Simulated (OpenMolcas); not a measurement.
# Run report: CH$_{4}$, excited-state calculation (part 1 of 2)

- system: CH$_{4}$, SMILES C
- method: RASSCF/ANO-L-VDZP (OpenMolcas 26.06)

The geometry comes from this level: PBE0-D4/def2-TZVP.

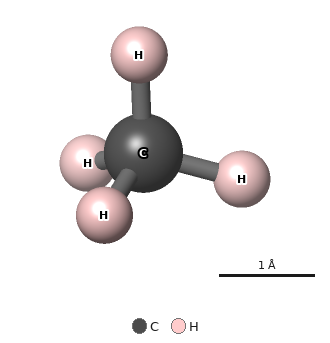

The input geometry (ball-and-stick view, seen on its broad side).

Input file
```
&gateway
  xbas
  C.ANO-L-VDZP
  H.ANO-L-VDZP
  End of Basis
  zmat
  C1
  H2 1 1.089655
  H3 1 1.089629 2 109.47002
  H4 1 1.089678 3 109.47246 2 120.00027
  H5 1 1.089619 3 109.4778 2 -119.99628
  End of ZMAT

&seward

&rasscf
  fileorb=$CurrDir/step2.RasOrb
  spin=1
  nactel=8 2 2
  inactive=1
  ras1=3
  ras2=3
  ras3=4
  ciroot=2 2 1
  orblisting=Nothing
  orbappear=Compact
```

Command:
```bash
export MOLCAS_MEM=1860
pymolcas step16.input > step16.log
```

What the program printed
```
--- Start Module: gateway ---

                                              &GATEWAY

                       available to each process: 1.9 GB of memory, 1 thread

++    Symmetry information:
      ---------------------

                    Character Table for C1

                             E
                    a        1  x, y, xy, Rz, z, xz, Ry, yz, Rx, I
--

++    Basis set information:
      ----------------------

      Basis set label: C.ANO-L...3S2P1D.

      Electronic valence basis set:
      ------------------
      Associated Effective Charge   6.000000 au
      Associated Actual Charge      6.000000 au
      Nuclear Model: Point charge

      Shell  nPrim  nBasis  Cartesian Spherical Contaminant
         s      14       3        X
         p       9       2        X
         d       4       1                 X

      Basis set label: H.ANO-L...2S1P.

      Electronic valence basis set:
      ------------------
      Associated Effective Charge   1.000000 au
      Associated Actual Charge      1.000000 au
      Nuclear Model: Point charge

      Shell  nPrim  nBasis  Cartesian Spherical Contaminant
         s       8       2        X
         p       4       1        X
--

++    Molecular structure info:
      -------------------------

                    ************************************************
                    **** Cartesian Coordinates / bohr, angstrom ****
                    ************************************************

     Center  Label                x              y              z                     x              y              z
        1      C1               0.000000       0.000000       0.000000              0.000000       0.000000       0.000000
        2      H2               0.000000       0.000000       2.059150              0.000000       0.000000       1.089655
        3      H3               1.941353       0.000000      -0.686326              1.027320       0.000000      -0.363188
        4      H4              -0.970738       1.681307      -0.686404             -0.513693       0.889709      -0.363230
        5      H5              -0.970807      -1.681228      -0.686166             -0.513729      -0.889667      -0.363104

                    ***************************************
                    *    InterNuclear Distances / bohr    *
                    ***************************************

               1 C1            2 H2            3 H3            4 H4            5 H5
    1 C1       0.000000
    2 H2       2.059150        0.000000
    3 H3       2.059100        3.362512        0.000000
    4 H4       2.059193        3.362617        3.362598        0.000000
    5 H5       2.059081        3.362403        3.362618        3.362534        0.000000

                    *******************************************
                    *    InterNuclear Distances / angstrom    *
                    *******************************************

               1 C1            2 H2            3 H3            4 H4            5 H5
    1 C1       0.000000
    2 H2       1.089655        0.000000
    3 H3       1.089629        1.779365        0.000000
    4 H4       1.089678        1.779420        1.779410        0.000000
    5 H5       1.089619        1.779307        1.779421        1.779377        0.000000

                    **************************************
                    *    Valence Bond Angles / degree    *
                    **************************************
                          Atom centers                 Phi
                      2 H2       1 C1       3 H3       109.47
                      2 H2       1 C1       4 H4       109.47
                      2 H2       1 C1       5 H5       109.47
                      3 H3       1 C1       4 H4       109.47
                      3 H3       1 C1       5 H5       109.48
                      4 H4       1 C1       5 H5       109.47
--

            Nuclear Potential Energy             13.43976334 au

--- Stop Module: gateway /rc=_RC_ALL_IS_WELL_ ---

--- Start Module: seward ---

                                              &SEWARD

                       available to each process: 1.9 GB of memory, 1 thread

               SEWARD will generate:
                  Multipole Moment integrals up to order  2
                  Kinetic Energy integrals
                  Nuclear Attraction integrals (point charge)
                  One-Electron Hamiltonian integrals
                  Velocity integrals
                  Orbital angular momentum around ( -0.0000   0.0000   0.0000 )
                  Velocity quadrupole around ( -0.0000   0.0000   0.0000 )
                  Two-Electron Repulsion integrals

                   Integrals are discarded if absolute value <: 1.00E-14
                   Integral cutoff threshold is set to       <: 1.00E-16

            Nuclear Potential Energy             13.43976334 au

      Basis set specifications :
      Symmetry species         a
      Basis functions           34

--- Stop Module: seward /rc=_RC_ALL_IS_WELL_ ---
--- Module seward spent 1 second ---

--- Start Module: rasscf ---

                                              &RASSCF

                       available to each process: 1.9 GB of memory, 1 thread

      Header of the ONEINT file:
      --------------------------

      OrdInt status: non-squared

      Cartesian coordinates in angstrom:
      -----------------------------------------------------
      No.  Label        X            Y            Z
      -----------------------------------------------------
       1   C1         0.00000000   0.00000000   0.00000000
       2   H2         0.00000000   0.00000000   1.08965500
       3   H3         1.02731968   0.00000000  -0.36318814
       4   H4        -0.51369256   0.88970914  -0.36322961
       5   H5        -0.51372873  -0.88966741  -0.36310365
      -----------------------------------------------------
      Nuclear repulsion energy =   13.43976334

++    Wave function specifications:
      -----------------------------

      Number of closed shell electrons           2
      Number of electrons in active shells       8
      Max number of holes in RAS1 space          2
      Max nr of electrons in RAS3 space          2
      Number of inactive orbitals                1
      Number of active orbitals                 10
      Number of secondary orbitals              23
      Spin quantum number                      0.0
      State symmetry                             1
--

++    Orbital specifications:
      -----------------------

      Symmetry species                           1
                                                 a
      Frozen orbitals                            0
      Inactive orbitals                          1
      Active orbitals                           10
      RAS1 orbitals                              3
      RAS2 orbitals                              3
      RAS3 orbitals                              4
      Secondary orbitals                        23
      Deleted orbitals                           0
      Number of basis functions                 34
--

++    CI expansion specifications:
      ----------------------------

      Number of CSFs                          1369
      Number of spin combinations             2029
      Number of determinants                  4006
      Number of root(s) required                 2
      Root chosen for geometry opt.              2
      CI roots used                              1     2
      weights                                0.500 0.500
      highest root included in the CI            2
      max. size of the explicit Hamiltonian    200
--

++    Optimization specifications:
      ----------------------------

      RASSCF algorithm: Conventional
      Maximum number of macro iterations       200
      Maximum number of SX iterations          100
      Threshold for RASSCF energy            1.000E-08
      Threshold for max MO rotation          1.000E-01
      Threshold for max BLB element          1.000E-04
      Level shift parameter                  5.000E-01
      Make Quasi-Newton update
--

      The MO-coefficients are taken from the file:
      step2.RasOrb
      Title: RASSCF average (pseudo-natural) orbitals

      Total molecular charge    0.00

      ************************************************************************************************************************
      *                                            Wave function control section                                             *
      ************************************************************************************************************************

                                         RASSCF iterations: Energy and convergence statistics
                                         ----------------------------------------------------

          iter iter root      energy       change     param      element    value   shift minimum  type update hh:mm:ss
 Nr of preliminary CI iterations:   4
        1   1    8    0   -40.06228011    0.00E+00   2.52E-01*   4  32 1  6.95E-03*  0.59   0.00    SX    NO    0:00:00
        2   3    8    0   -40.06789978   -5.62E-03* -1.21E-01*   4   8 1  6.47E-03*  0.59   0.00    SX    NO    0:00:00
        3   3    9    0   -40.06965337   -1.75E-03* -7.11E-02    4   8 1  6.89E-03*  0.59   0.00    SX    NO    0:00:00
        4   6    9    0   -40.07048598   -8.33E-04* -4.23E-02    4   8 1  7.04E-03*  0.58   0.00    SX    NO    0:00:00
        5   5    9    0   -40.07094026   -4.54E-04* -4.99E-02    4   8 1  7.30E-03*  0.58   2.50    LS   YES    0:00:00
        6   6    9    0   -40.07131609   -3.76E-04* -5.33E-02    4   8 1  7.50E-03*  0.58   2.38    LS   YES    0:00:00
        7   6   10    0   -40.07150742   -1.91E-04* -2.74E-02    4   8 1  7.68E-03*  0.58   1.34    QN   YES    0:00:00
        8   6   10    0   -40.07170435   -1.97E-04* -1.11E-01*   4   8 1  7.95E-03*  0.58   2.50    QN   YES    0:00:00
        9   7   10    0   -40.07249449   -7.90E-04* -1.66E-01*   4   8 1  8.78E-03*  0.57   2.50    QN   YES    0:00:00
       10   7   13    0   -40.07344206   -9.48E-04* -1.51E-01*   4   8 1  8.61E-03*  0.56   1.78    QN   YES    0:00:00
       11   7   16    0   -40.07411647   -6.74E-04* -1.26E-01*   4   8 1  6.82E-03*  0.52   1.59    QN   YES    0:00:00
       12  10   19    0   -40.07481506   -6.99E-04* -1.73E-01*   2  16 1 -7.27E-03*  0.44   1.86    QN   YES    0:00:00
       13  10   19    0   -40.07555464   -7.40E-04* -5.40E-02    4  17 1  9.75E-03*  0.33   0.88    QN   YES    0:00:00
       14   7   18    0   -40.07727000   -1.72E-03* -5.87E-02    5  12 1 -7.33E-03*  0.34   2.50    LS   YES    0:00:00
       15   6   18    0   -40.07849222   -1.22E-03*  5.16E-02    3  10 1 -6.93E-03*  0.36   2.15    QN   YES    0:00:00
       16   7   16    0   -40.07982083   -1.33E-03* -5.83E-02    3  10 1 -7.26E-03*  0.38   1.59    QN   YES    0:00:00
       17   7   16    0   -40.08058263   -7.62E-04* -5.38E-02    3  10 1 -7.26E-03*  0.38   1.40    QN   YES    0:00:00
       18   7   16    0   -40.08113155   -5.49E-04* -7.51E-02    3  10 1 -6.59E-03*  0.39   1.54    QN   YES    0:00:00
       19   7   16    0   -40.08172065   -5.89E-04* -1.09E-01*   3  10 1 -5.64E-03*  0.39   2.37    QN   YES    0:00:00
       20   7   15    0   -40.08242852   -7.08E-04* -1.08E-01*   3  10 1 -3.89E-03*  0.39   1.89    QN   YES    0:00:00
       21   7   16    0   -40.08299477   -5.66E-04* -9.88E-02    2  23 1  5.02E-03*  0.39   1.83    QN   YES    0:00:00
       22   6   17    0   -40.08349863   -5.04E-04*  9.67E-02    2  23 1  5.35E-03*  0.39   2.00    QN   YES    0:00:00
       23   6   17    0   -40.08402715   -5.29E-04*  8.72E-02    2  12 1  4.95E-03*  0.38   2.04    QN   YES    0:00:00
       24   6   17    0   -40.08453541   -5.08E-04*  6.43E-02    3   6 1 -3.53E-03*  0.38   1.90    QN   YES    0:00:00
       25   5   16    0   -40.08493593   -4.01E-04* -4.40E-02    3  10 1  3.94E-03*  0.39   1.77    QN   YES    0:00:00
       26   5   16    0   -40.08521867   -2.83E-04* -3.51E-02    3  10 1  4.17E-03*  0.39   1.81    QN   YES    0:00:00
       27   5   15    0   -40.08543339   -2.15E-04* -3.62E-02    3  10 1  3.92E-03*  0.39   1.86    QN   YES    0:00:00
       28   6   16    0   -40.08560444   -1.71E-04* -3.67E-02    3   6 1 -3.49E-03*  0.39   1.81    QN   YES    0:00:00
       29   6   16    0   -40.08572865   -1.24E-04*  3.57E-02    2  13 1  3.69E-03*  0.39   1.67    QN   YES    0:00:00
       30   6   15    0   -40.08579028   -6.16E-05* -1.85E-02    2  13 1  4.28E-03*  0.39   1.37    QN   YES    0:00:00
       31   5   15    0   -40.08578976    5.26E-07*  1.52E-02    2  13 1  4.60E-03*  0.39   0.48    SX   YES    0:00:00
       32   7   15    0   -40.08594924   -1.59E-04*  1.03E-01*   3   6 1 -2.89E-03*  0.39   2.50    QN   YES    0:00:00
       33   7   14    0   -40.08637212   -4.23E-04* -1.00E-01    3   6 1 -3.14E-03*  0.40   1.77    QN   YES    0:00:00
       34   6   14    0   -40.08663143   -2.59E-04* -1.12E-01*   2  13 1 -4.01E-03*  0.40   2.04    QN   YES    0:00:00
       35   6   14    0   -40.08688372   -2.52E-04* -1.13E-01*   4   8 1 -4.23E-03*  0.40   2.17    QN   YES    0:00:00
       36   6   14    0   -40.08714661   -2.63E-04*  9.26E-02    4   8 1 -4.43E-03*  0.40   2.01    QN   YES    0:00:00
       37   6   13    0   -40.08737217   -2.26E-04* -4.07E-02    4   8 1 -4.32E-03*  0.40   1.76    QN   YES    0:00:00
       38   5   13    0   -40.08755605   -1.84E-04* -2.77E-02    4   8 1 -3.84E-03*  0.40   1.78    QN   YES    0:00:00
       39   5   13    0   -40.08772371   -1.68E-04*  3.78E-02    4   8 1 -3.13E-03*  0.40   1.76    QN   YES    0:00:00
       40   5   13    0   -40.08787590   -1.52E-04* -3.20E-02    4   8 1 -2.15E-03*  0.40   1.62    QN   YES    0:00:00
       41   5   13    0   -40.08800462   -1.29E-04* -2.59E-02    4   8 1 -1.16E-03*  0.40   1.65    QN   YES    0:00:00
       42   5   13    0   -40.08810345   -9.88E-05*  1.85E-02    2  11 1  1.04E-03*  0.40   1.72    QN   YES    0:00:00
       43   5   12    0   -40.08817025   -6.68E-05*  1.79E-02    2  11 1  1.19E-03*  0.40   1.74    QN   YES    0:00:00
       44   5   12    0   -40.08821964   -4.94E-05*  2.27E-02    2  11 1  1.27E-03*  0.40   1.89    QN   YES    0:00:00
       45   5   12    0   -40.08826519   -4.56E-05* -2.25E-02    2  11 1  1.25E-03*  0.40   1.85    QN   YES    0:00:00
       46   5   12    0   -40.08830551   -4.03E-05*  2.55E-02    2  11 1  1.18E-03*  0.40   1.75    QN   YES    0:00:00
       47   5   12    0   -40.08833816   -3.27E-05*  2.19E-02    4   8 1  1.36E-03*  0.40   1.77    QN   YES    0:00:00
       48   5   12    0   -40.08836812   -3.00E-05*  2.11E-02    4   8 1  1.46E-03*  0.40   1.86    QN   YES    0:00:00
       49   5   12    0   -40.08839893   -3.08E-05*  1.79E-02    4   8 1  1.49E-03*  0.40   1.98    QN   YES    0:00:00
       50   6   13    0   -40.08843273   -3.38E-05*  2.05E-02    4   8 1  1.40E-03*  0.40   1.95    QN   YES    0:00:00
       51   6   13    0   -40.08846625   -3.35E-05* -2.07E-02    4   8 1  1.24E-03*  0.40   1.91    QN   YES    0:00:00
       52   6   13    0   -40.08849712   -3.09E-05* -1.97E-02    4   8 1  1.02E-03*  0.40   1.88    QN   YES    0:00:00
       53   6   13    0   -40.08852460   -2.75E-05*  1.91E-02    4   8 1  7.96E-04*  0.39   1.90    QN   YES    0:00:00
       54   6   13    0   -40.08855000   -2.54E-05*  1.78E-02    2  11 1 -6.26E-04*  0.39   1.91    QN   YES    0:00:00
       55   6   13    0   -40.08857339   -2.34E-05* -1.58E-02    2  11 1 -7.89E-04*  0.39   1.89    QN   YES    0:00:00
       56   6   13    0   -40.08859386   -2.05E-05* -1.29E-02    2  11 1 -8.95E-04*  0.39   1.84    QN   YES    0:00:00
       57   6   13    0   -40.08861073   -1.69E-05*  1.18E-02    2  11 1 -9.43E-04*  0.39   1.82    QN   YES    0:00:00
       58   6   13    0   -40.08862509   -1.44E-05*  1.29E-02    2  11 1 -9.34E-04*  0.38   1.89    QN   YES    0:00:00
       59   6   13    0   -40.08863921   -1.41E-05*  1.55E-02    2  11 1 -8.78E-04*  0.38   2.00    QN   YES    0:00:00
       60   6   14    0   -40.08865539   -1.62E-05* -2.09E-02    2  11 1 -7.71E-04*  0.37   2.09    QN   YES    0:00:00
       61   6   14    0   -40.08867531   -1.99E-05*  2.91E-02    2  11 1 -6.10E-04*  0.37   2.15    QN   YES    0:00:00
       62   6   15    0   -40.08870055   -2.52E-05*  4.19E-02    6   9 1  6.53E-04*  0.36   2.26    QN   YES    0:00:00
       63   6   16    0   -40.08873502   -3.45E-05*  6.86E-02    3   8 1  7.82E-04*  0.34   2.50    QN   YES    0:00:00
       64   6   17    0   -40.08879108   -5.61E-05* -1.36E-01*   3   8 1  1.01E-03*  0.31   2.50    QN   YES    0:00:00
       65   8   21    0   -40.08890934   -1.18E-04* -2.82E-01*   3  12 1 -1.66E-03*  0.22   2.50    QN   YES    0:00:00
       66   9   24    0   -40.08914264   -2.33E-04*  1.93E-01*   4  11 1 -3.33E-03*  0.18   1.16    QN   YES    0:00:00
       67   8   25    0   -40.08917111   -2.85E-05*  6.60E-02    4  16 1  5.09E-03*  0.18   0.62    QN   YES    0:00:00
       68   8   24    0   -40.08939089   -2.20E-04*  8.88E-02    4  16 1  4.69E-03*  0.18   1.47    QN   YES    0:00:00
       69   6   25    0   -40.08962927   -2.38E-04*  1.73E-01*   4  11 1 -4.27E-03*  0.18   2.18    QN   YES    0:00:00
```

Timing: the OpenMolcas run behind this (5 atoms in its input) took 84 s (wall time) on one thread of AMD EPYC 7R43 (Zen 3). The host was shared, so the time is rough.
